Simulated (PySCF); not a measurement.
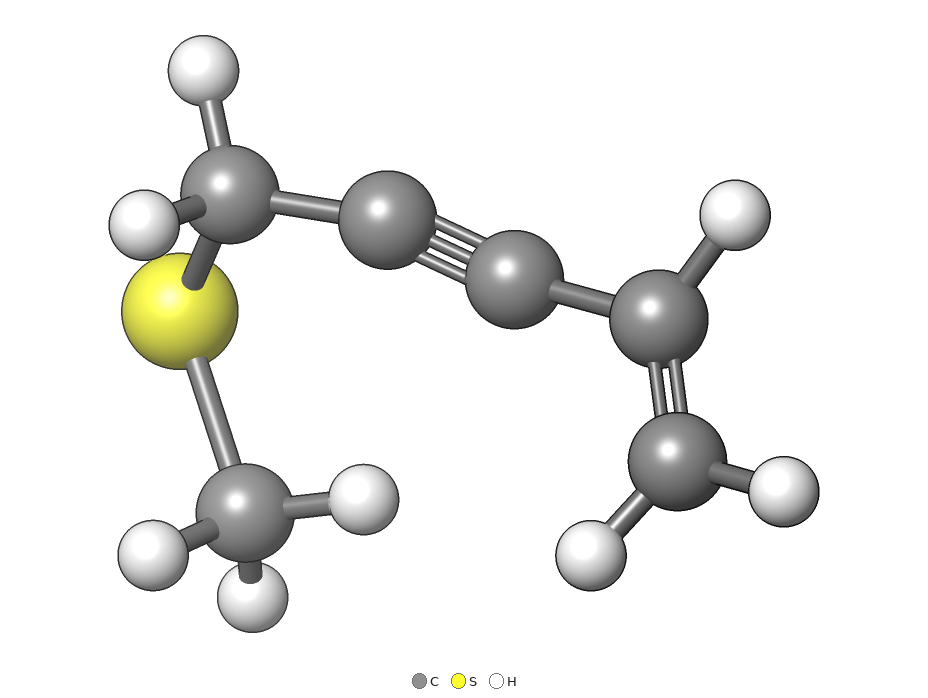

Geometry: a frame of a GFN2-xTB molecular-dynamics simulation, not a minimum. Method: PBE0/pcSseg-1, gas phase (PySCF 2.14.0).

Predict the main results.

The species is C6H8S (`C=CC#CCSC`).
- dipole moment: 2.03 D
- HOMO energy (Kohn–Sham orbital): −6.56 eV
- LUMO energy (Kohn–Sham orbital): −0.98 eV
- HOMO–LUMO gap: 5.57 eV

Timing: the PBE0/pcSseg-1 NMR shielding run behind this (15 atoms in its input) took 52 s of wall time on one thread (processor not recorded).
